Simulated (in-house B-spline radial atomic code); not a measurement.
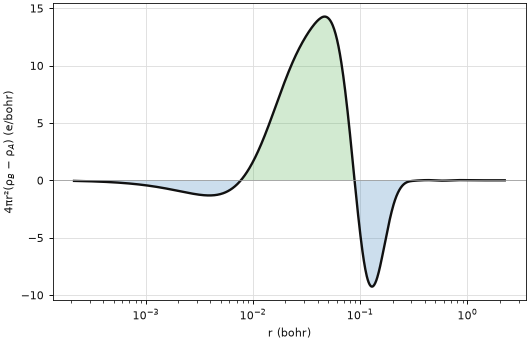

The plutonium ion Pu⁷⁶⁺ was computed in two configurations: [He] 2s2 2p5 3s2 3p6 6d1 (open shells shared over both j by 2j + 1); [Ne] 3s1 3p6 6d1 (open shells shared over both j by 2j + 1). The calculation used an in-house B-spline radial code at this level: Dirac-Hartree-Fock, average of configuration, Fermi nucleus, basis-set limit.

The plot shows the radial density of run B less that of run A; on the logarithmic r axis, areas aren't charges.

### Assign A and B and describe the change of the density.

A is [He] 2s2 2p5 3s2 3p6 6d1 (open shells shared over both j by 2j + 1); B is [Ne] 3s1 3p6 6d1 (open shells shared over both j by 2j + 1). B holds 0.77 electrons more than A where the difference is positive (most at r = 0.046 bohr) and 0.77 electrons fewer where it is negative (most at r = 0.13 bohr), with no net change. The energy of B less that of A is −14.42 keV.

Cost: of two timed runs behind this, the shorter took 0.64 s of wall time and the longer 0.68 s, on one thread (processor not recorded).
